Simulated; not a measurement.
# Ligand exchange: C4H9I + InH2(OH) → C4H10O + InH2I

Species: C4H9I (tert-butyl iodide) `CC(C)(C)I`, singlet; InH2(OH), singlet; C4H10O (tert-butanol) `CC(C)(C)O`, singlet; InH2I `[InH2][I]`, singlet. The partners trade I for OH: C–I and In–OH bonds give way to C–OH and In–I.

Shapes, held fixed at every level: PBE0-D4/def2-TZVP. Flexible molecules stand in one conformer, not always the lowest. Programs: an electronic-structure code. Electronic energies: no zero-point or thermal term.

```csv
level,kind,ΔE (kJ/mol),less CCSD(T)/def2-TZVPP
PBE-D4/def2-TZVPP,GGA,-80.4,+0.5
r2SCAN-D4/def2-TZVPP,meta-GGA,-89.5,-8.6
PBE0-D4/def2-TZVPP,global hybrid,-95.7,-14.8
r2SCAN0-D4/def2-TZVPP,global hybrid,-101.3,-20.4
B2PLYP/def2-TZVPP,double hybrid,-85.9,-5.0
CCSD(T)/def2-SVP,coupled cluster or CI,-111.9,-31.0
CCSD(T)/def2-TZVPP,coupled cluster or CI,-80.9,0.0
```

The highest level, CCSD(T)/def2-TZVPP, gives ΔE = -80.9 kJ/mol; the levels span -111.9 to -80.4. The column of differences is taken from that level and isn't an error. No measured value is set beside it here. For atoms past krypton def2 sets carry core potentials with scalar relativity. Outer-core shells of I, In are correlated, in sets that cover them unevenly.

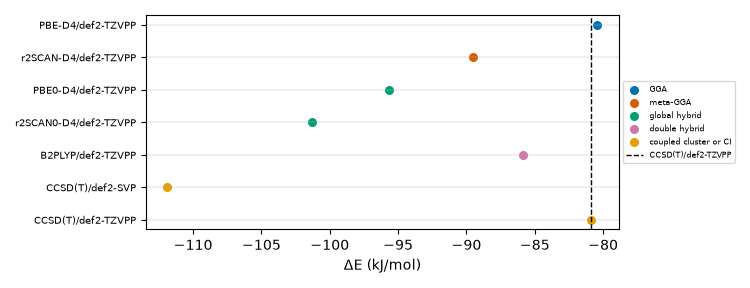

The values of the table, level by level.

Run times: 31 timed runs behind this (inputs of 4 to 15 atoms) needed 0.96 s to 17 min of wall time each (median 3.7 s), on 2 to 4 threads of AMD EPYC 7R13 or Arm Neoverse V1 (where recorded), plus one NVIDIA H100 GPU for 8 of the runs. Some hosts and some GPUs were shared with other jobs. The program was a development build.
